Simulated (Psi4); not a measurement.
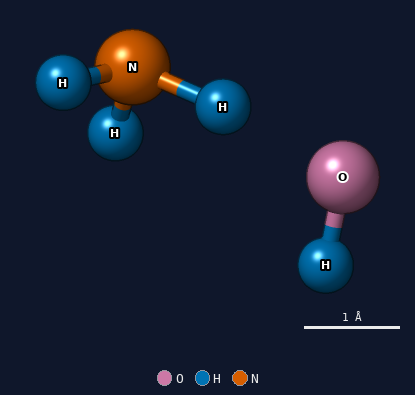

**Figure 1.** The input geometry (ball-and-stick view, seen at a tilt). Bond lengths as drawn: H–N 1.02 to 1.17 Å and H–O 0.97 Å.

# NH$_{4}$O (charge −1): interaction calculation (part 1 of 3)

NH$_{4}$O, charge −1, computed with SAPT(DFT)/def2-SVPD, RHF (Psi4 1.11).

The geometry comes from this level: GFN2-xTB.

**The input (job.py)**
```python
import psi4

psi4.set_memory('1600 MB')
psi4.set_num_threads(1)
psi4.set_output_file('run.log', False)

m = psi4.geometry("""
-1 1
O      0.449410    -0.130530     1.536590
H     -0.435670     0.182750     1.765010
--
0 1
N      0.172880    -0.221300    -1.247020
H     -0.832440    -0.385040    -1.325410
H      0.348270    -0.222990    -0.093880
H      0.293990     0.763610    -1.489180
symmetry c1
no_reorient
no_com
""")

psi4.set_options({
    'basis': 'def2-SVPD',
    'reference': 'rhf',
    'scf_type': 'df',
    'freeze_core': 'true',
    'sapt_dft_functional': 'b3lyp',
    'sapt_dft_grac_shift_a': 0.136,
    'sapt_dft_grac_shift_b': 0.2,
})

e = psi4.energy("sapt(dft)", molecule=m)
print(f'total energy {e:.8f} hartree = {e * 27.211386:.5f} eV')
```

Machine: 1 thread of AMD EPYC (Zen 3), 192 GiB of memory available, shared host.

Command:
```bash
python job.py
```

**The program's output**
```
:02:37:32,39 INFO     [psi4.driver.task_planner:259] PLANNING Atomic:  keywords={'FREEZE_CORE': 'TRUE', 'REFERENCE': 'RHF', 'SAPT_DFT_FUNCTIONAL': 'B3LYP', 'SAPT_DFT_GRAC_SHIFT_A': 0.136, 'SAPT_DFT_GRAC_SHIFT_B': 0.2, 'SCF_TYPE': 'DF', 'function_kwargs': {}}
:02:37:32,43 INFO     [psi4.driver.driver:531] Compute energy(): method=sapt(dft), basis=def2-svpd, molecule=default, nre=33.3917988047655
nni,

    h
    h
    h

    -----------------------------------------------------------------------

    Memory:     1.5 GiB
    Threads:    1
                ecpint, einsums, f̶o̶r̶t̶e̶, gauxc, gcp, g̶d̶m̶a̶, geometric, g̶p̶u̶_̶d̶f̶c̶c̶,
                i̶n̶t̶e̶g̶r̶a̶t̶o̶r̶x̶x̶, i̶p̶i̶, libefp, m̶d̶i̶, m̶p̶2̶d̶, m̶r̶c̶c̶, ooo,
                o̶p̶e̶n̶f̶e̶r̶m̶i̶o̶n̶p̶s̶i̶4̶, pcmsolver, p̶s̶i̶4̶f̶o̶c̶k̶c̶i̶, p̶s̶i̶x̶a̶s̶,
                p̶y̶e̶i̶n̶s̶u̶m̶s̶, r̶e̶s̶p̶, s̶i̶m̶i̶n̶t̶, s̶n̶s̶m̶p̶2̶,
                v̶2̶r̶d̶m̶_̶c̶a̶s̶s̶c̶f̶

         ---------------------------------------------------------
                            SAPT(DFT) Procedure

         ---------------------------------------------------------

Warning! The default value of SAPT_DFT_EXCH_DISP_SCALE_SCHEME has changed from DISP to FIXED. Please be careful comparing results with earlier versions.

  ==> Algorithm <==

   SAPT DFT Functional            B3LYP
   Monomer A GRAC Shift        0.136000
   Monomer B GRAC Shift        0.200000
   Delta HF                        True
   JK Algorithm                      DF

   Required computations:
     HF   (Dimer)
     HF   (Monomer A)
     HF   (Monomer B)
     DFT  (Monomer A)
     DFT  (Monomer B)

   => Loading Basis Set <=

    Name: DEF2-SVPD
    Role: ORBITAL
    Keyword: BASIS

         ---------------------------------------------------------
                         SAPT(DFT): delta HF Dimer
         ---------------------------------------------------------
                                   SCF
                              RHF Reference
                        1 Threads,   1525 MiB Core
         ---------------------------------------------------------

  ==> Geometry <==

    Molecular point group: c1
    Full point group: C1

    Geometry (in Angstrom), charge = -1, multiplicity = 1:

       Center              X                  Y                   Z               Mass
    ------------   -----------------  -----------------  -----------------  -----------------
         O            0.449410000000    -0.130530000000     1.536590000000    15.994914619570
         H           -0.435670000000     0.182750000000     1.765010000000     1.007825032230
         N            0.172880000000    -0.221300000000    -1.247020000000    14.003074004430
         H           -0.832440000000    -0.385040000000    -1.325410000000     1.007825032230
         H            0.348270000000    -0.222990000000    -0.093880000000     1.007825032230
         H            0.293990000000     0.763610000000    -1.489180000000     1.007825032230

  Running in c1 symmetry.

  Rotational constants: A =      3.04433  B =      0.24446  C =      0.23430 [cm^-1]
  Rotational constants: A =  91266.84652  B =   7328.78923  C =   7024.07195 [MHz]
  Nuclear repulsion =   33.391798804765500

  Charge       = -1
  Multiplicity = 1
  Electrons    = 20
  Nalpha       = 10
  Nbeta        = 10

  ==> Algorithm <==

  SCF Algorithm Type is DF.
  DIIS enabled.
  MOM disabled.
  Fractional occupation disabled.
  Guess Type is SAD.
  Energy threshold   = 1.00e-08
  Density threshold  = 1.00e-08
  Integral threshold = 1.00e-12

  ==> Primary Basis <==

  Basis Set: DEF2-SVPD
    Blend: DEF2-SVPD
    Number of shells: 33
    Number of basis functions: 75
    Number of Cartesian functions: 79
    Spherical Harmonics?: true
    Max angular momentum: 2

   => Loading Basis Set <=

    Name: (DEF2-SVPD AUX)
    Role: JKFIT
    Keyword: DF_BASIS_SCF

  ==> Integral Setup <==

  DFHelper Memory: AOs need 0.011 GiB; user supplied 1.118 GiB.
  SCF_SUBTYPE=INCORE selected. In-core MEM_DF algorithm will be used.
  Using in-core AOs.

  ==> MemDFJK: Density-Fitted J/K Matrices <==

    J tasked:                   Yes
    K tasked:                   Yes
    wK tasked:                   No
    Memory [MiB]:              1144
    Algorithm:                 Core
    Schwarz Cutoff:           1E-12
    Mask sparsity (%):       0.1067
    Fitting Condition:        1E-10

   => Auxiliary Basis Set <=

  Basis Set: (DEF2-SVPD AUX)
    Blend: DEF2-UNIVERSAL-JKFIT
    Number of shells: 74
    Number of basis functions: 226
    Number of Cartesian functions: 266
    Spherical Harmonics?: true
    Max angular momentum: 4

  Minimum eigenvalue in the overlap matrix is 9.6382205197E-04.
  Reciprocal condition number of the overlap matrix is 1.3973345818E-04.
    Using symmetric orthogonalization.

  ==> Pre-Iterations <==

  SCF Guess: Superposition of Atomic Densities via on-the-fly atomic UHF (no occupation information).

   -------------------------
    Irrep   Nso     Nmo
   -------------------------
     A         75      75
   -------------------------
    Total      75      75
   -------------------------

  ==> Iterations <==

                           Total Energy        Delta E     RMS |[F,P]|

   @DF-RHF iter SAD:  -130.31209784994851   -1.30312e+02   0.00000e+00
   @DF-RHF iter   1:  -131.26044674321446   -9.48349e-01   9.50283e-03 DIIS/ADIIS
   @DF-RHF iter   2:  -131.36463964217768   -1.04193e-01   7.67145e-03 DIIS/ADIIS
   @DF-RHF iter   3:  -131.49462928435497   -1.29990e-01   7.90000e-04 DIIS/ADIIS
   @DF-RHF iter   4:  -131.49628840765973   -1.65912e-03   3.05562e-04 DIIS/ADIIS
   @DF-RHF iter   5:  -131.49662806180282   -3.39654e-04   5.46868e-05 DIIS
   @DF-RHF iter   6:  -131.49664740412624   -1.93423e-05   1.17415e-05 DIIS
   @DF-RHF iter   7:  -131.49664873111465   -1.32699e-06   3.52405e-06 DIIS
   @DF-RHF iter   8:  -131.49664885963904   -1.28524e-07   8.79925e-07 DIIS
   @DF-RHF iter   9:  -131.49664886876545   -9.12641e-09   1.54873e-07 DIIS
   @DF-RHF iter  10:  -131.49664886904910   -2.83649e-10   3.70496e-08 DIIS
   @DF-RHF iter  11:  -131.49664886906501   -1.59162e-11   1.11468e-08 DIIS
   @DF-RHF iter  12:  -131.49664886906675   -1.73372e-12   2.70629e-09 DIIS
  Energy and wave function converged.

  ==> Post-Iterations <==

    Orbital Energies [Eh]
    ---------------------

    Doubly Occupied:

       1A    -20.228404     2A    -15.334961     3A     -0.937563
       4A     -0.891203     5A     -0.413034     6A     -0.375970
       7A     -0.291564     8A     -0.230724     9A     -0.157190
      10A     -0.146681

    Virtual:

      11A      0.277812    12A      0.317570    13A      0.357583
      14A      0.377531    15A      0.386506    16A      0.392106
      17A      0.433113    18A      0.465468    19A      0.478793
      20A      0.488711    21A      0.506405    22A      0.544195
      23A      0.560730    24A      0.568003    25A      0.624623
      26A      0.672332    27A      0.688802    28A      0.706866
      29A      0.719947    30A      0.742993    31A      0.801165
      32A      0.837542    33A      0.890034    34A      0.901646
      35A      0.954172    36A      0.966234    37A      0.979569
      38A      1.009209    39A      1.066058    40A      1.071714
      41A      1.128511    42A      1.246587    43A      1.363470
      44A      1.402734    45A      1.526219    46A      1.581454
      47A      1.675451    48A      1.709972    49A      1.824496
      50A      1.827526    51A      2.003500    52A      2.096159
      53A      2.138037    54A      2.203119    55A      2.209771
      56A      2.271757    57A      2.302574    58A      2.379161
      59A      2.498081    60A      2.519745    61A      2.564869
      62A      2.667895    63A      2.797536    64A      2.930487
      65A      3.114677    66A      3.317982    67A      3.356072
      68A      3.405611    69A      3.575590    70A      3.648236
      71A      3.747944    72A      3.756786    73A      4.121013
      74A      4.135598    75A      4.598261

    Final Occupation by Irrep:
              A
    DOCC [    10 ]
    NA   [    10 ]
    NB   [    10 ]

  @DF-RHF Final Energy:  -131.49664886906675

   => Energetics <=

    Nuclear Repulsion Energy =             33.3917988047655001
    One-Electron Energy =                -251.7623063176525591
    Two-Electron Energy =                  86.8738586438203271
    Total Energy =                       -131.4966488690667461

Computation Completed

Properties will be evaluated at   0.000000,   0.000000,   0.000000 [a0]

Properties computed using the SCF density matrix

 Multipole Moments:

 ------------------------------------------------------------------------------------
     Multipole            Electronic (a.u.)      Nuclear  (a.u.)        Total (a.u.)
 ------------------------------------------------------------------------------------

 L = 1.  Multiply by 2.5417464519 to convert [e a0] to [Debye]
 Dipole X            :         -9.3853159            7.8982804           -1.4870354
 Dipole Y            :          5.0711265           -4.2613513            0.8097752
 Dipole Z            :         -6.0146934            4.5733640           -1.4413294
 Magnitude           :                                                    2.2236098

 ------------------------------------------------------------------------------------

	total time  =          1 seconds =       0.02 minutes

   => Loading Basis Set <=

    Name: DEF2-SVPD
    Role: ORBITAL
    Keyword: BASIS

         ---------------------------------------------------------
                       SAPT(DFT): delta HF Monomer A
         ---------------------------------------------------------
                                   SCF
                              RHF Reference
                        1 Threads,   1525 MiB Core
         ---------------------------------------------------------

  ==> Geometry <==

    Molecular point group: c1
    Full point group: C1

    Geometry (in Angstrom), charge = -1, multiplicity = 1:

       Center              X                  Y                   Z               Mass
    ------------   -----------------  -----------------  -----------------  -----------------
         O            0.449410000000    -0.130530000000     1.536590000000    15.994914619570
         H           -0.435670000000     0.182750000000     1.765010000000     1.007825032230
      Gh(N)           0.172880000000    -0.221300000000    -1.247020000000    14.003074004430
      Gh(H)          -0.832440000000    -0.385040000000    -1.325410000000     1.007825032230
      Gh(H)           0.348270000000    -0.222990000000    -0.093880000000     1.007825032230
      Gh(H)           0.293990000000     0.763610000000    -1.489180000000     1.007825032230

  Running in c1 symmetry.

  Rotational constants: A =      3.04433  B =      0.24446  C =      0.23430 [cm^-1]
  Rotational constants: A =  91266.84652  B =   7328.78923  C =   7024.07195 [MHz]
  Nuclear repulsion =    4.381174412038681

  Charge       = -1
  Multiplicity = 1
  Electrons    = 10
  Nalpha       = 5
  Nbeta        = 5

   => Loading Basis Set <=

    Name: (DEF2-SVPD AUX)
    Role: JKFIT
    Keyword: DF_BASIS_SCF

  Using user-supplied JK object.

Re-using passed JK object instead of rebuilding
  ==> Integral Setup <==

  Minimum eigenvalue in the overlap matrix is 9.6382205197E-04.
  Reciprocal condition number of the overlap matrix is 1.3973345818E-04.
    Using symmetric orthogonalization.

  ==> Iterations <==

                           Total Energy        Delta E     RMS |[F,P]|

   @DF-RHF iter SAD:   -74.60734002465037   -7.46073e+01   0.00000e+00
   @DF-RHF iter   1:   -75.13388350888556   -5.26543e-01   8.69707e-03 DIIS/ADIIS
   @DF-RHF iter   2:   -75.14371966750724   -9.83616e-03   8.94134e-03 DIIS/ADIIS
   @DF-RHF iter   3:   -75.32824790961303   -1.84528e-01   3.12072e-04 DIIS/ADIIS
   @DF-RHF iter   4:   -75.32863905886640   -3.91149e-04   8.78536e-05 DIIS
   @DF-RHF iter   5:   -75.32867457602140   -3.55172e-05   1.84013e-05 DIIS
   @DF-RHF iter   6:   -75.32867753183665   -2.95582e-06   6.39706e-06 DIIS
   @DF-RHF iter   7:   -75.32867796143694   -4.29600e-07   1.37265e-06 DIIS
   @DF-RHF iter   8:   -75.32867798446922   -2.30323e-08   2.42957e-07 DIIS
   @DF-RHF iter   9:   -75.32867798520755   -7.38325e-10   5.71146e-08 DIIS
   @DF-RHF iter  10:   -75.32867798525858   -5.10312e-11   1.86370e-08 DIIS
   @DF-RHF iter  11:   -75.32867798526382   -5.24381e-12   2.34550e-09 DIIS
  Energy and wave function converged.

  ==> Post-Iterations <==

    Final Occupation by Irrep:
              A
    DOCC [     5 ]
    NA   [     5 ]
    NB   [     5 ]

  @DF-RHF Final Energy:   -75.32867798526382

   => Energetics <=

    Nuclear Repulsion Energy =              4.3811744120386811
    One-Electron Energy =                -116.3211697998946619
    Two-Electron Energy =                  36.6113174025921637
    Total Energy =                        -75.3286779852638233

Computation Completed

Properties will be evaluated at   0.000000,   0.000000,   0.000000 [a0]

Properties computed using the SCF density matrix

 Multipole Moments:

 ------------------------------------------------------------------------------------
     Multipole            Electronic (a.u.)      Nuclear  (a.u.)        Total (a.u.)
 ------------------------------------------------------------------------------------

 L = 1.  Multiply by 2.5417464519 to convert [e a0] to [Debye]
 Dipole X            :         -7.1959743            5.9707976           -1.2251768
 Dipole Y            :          2.0078458           -1.6279802            0.3798657
 Dipole Z            :        -29.3708742           26.5652596           -2.8056145
 Magnitude           :                                                    3.0849358

 ------------------------------------------------------------------------------------

	total time  =          0 seconds =       0.00 minutes

   => Loading Basis Set <=

    Name: DEF2-SVPD
    Role: ORBITAL
    Keyword: BASIS

         ---------------------------------------------------------
                       SAPT(DFT): delta HF Monomer B
         ---------------------------------------------------------
                                   SCF
                              RHF Reference
                        1 Threads,   1525 MiB Core
         ---------------------------------------------------------

  ==> Geometry <==

    Molecular point group: c1
    Full point group: C1

    Geometry (in Angstrom), charge = 0, multiplicity = 1:

       Center              X                  Y                   Z               Mass
    ------------   -----------------  -----------------  -----------------  -----------------
      Gh(O)           0.449410000000    -0.130530000000     1.536590000000    15.994914619570
      Gh(H)          -0.435670000000     0.182750000000     1.765010000000     1.007825032230
         N            0.172880000000    -0.221300000000    -1.247020000000    14.003074004430
         H           -0.832440000000    -0.385040000000    -1.325410000000     1.007825032230
         H            0.348270000000    -0.222990000000    -0.093880000000     1.007825032230
         H            0.293990000000     0.763610000000    -1.489180000000     1.007825032230

  Running in c1 symmetry.

  Rotational constants: A =      3.04433  B =      0.24446  C =      0.23430 [cm^-1]
  Rotational constants: A =  91266.84652  B =   7328.78923  C =   7024.07195 [MHz]
  Nuclear repulsion =   11.373757472173910

  Charge       = 0
  Multiplicity = 1
  Electrons    = 10
  Nalpha       = 5
  Nbeta        = 5

  ==> Iterations <==

                           Total Energy        Delta E     RMS |[F,P]|

   @DF-RHF iter SAD:   -55.56476479439863   -5.55648e+01   0.00000e+00
   @DF-RHF iter   1:   -56.06219337385270   -4.97429e-01   5.10948e-03 DIIS/ADIIS
   @DF-RHF iter   2:   -56.11667247656944   -5.44791e-02   3.07101e-03 DIIS/ADIIS
   @DF-RHF iter   3:   -56.13943892942302   -2.27665e-02   3.28428e-04 DIIS/ADIIS
   @DF-RHF iter   4:   -56.14009871372826   -6.59784e-04   6.85906e-05 DIIS
   @DF-RHF iter   5:   -56.14012827778913   -2.95641e-05   1.53664e-05 DIIS
   @DF-RHF iter   6:   -56.14013068170770   -2.40392e-06   3.24614e-06 DIIS
   @DF-RHF iter   7:   -56.14013080321442   -1.21507e-07   6.62388e-07 DIIS
   @DF-RHF iter   8:   -56.14013080808674   -4.87232e-09   1.46011e-07 DIIS
   @DF-RHF iter   9:   -56.14013080832374   -2.37002e-10   4.70249e-08 DIIS
   @DF-RHF iter  10:   -56.14013080834589   -2.21547e-11   6.79321e-09 DIIS
  Energy and wave function converged.

  ==> Post-Iterations <==

    Final Occupation by Irrep:
              A
    DOCC [     5 ]
    NA   [     5 ]
    NB   [     5 ]

  @DF-RHF Final Energy:   -56.14013080834589

   => Energetics <=

    Nuclear Repulsion Energy =             11.3737574721739101
    One-Electron Energy =                 -98.3811838383457626
    Two-Electron Energy =                  30.8672955578259618
    Total Energy =                        -56.1401308083458943

Computation Completed

Properties will be evaluated at   0.000000,   0.000000,   0.000000 [a0]

Properties computed using the SCF density matrix

 Multipole Moments:

 ------------------------------------------------------------------------------------
     Multipole            Electronic (a.u.)      Nuclear  (a.u.)        Total (a.u.)
 ------------------------------------------------------------------------------------
```

Timing: the Psi4 run behind this (6 atoms in its input) took 28 s of wall time on one thread of AMD EPYC 7R43 (Zen 3). The machine was shared, so the time is rough.
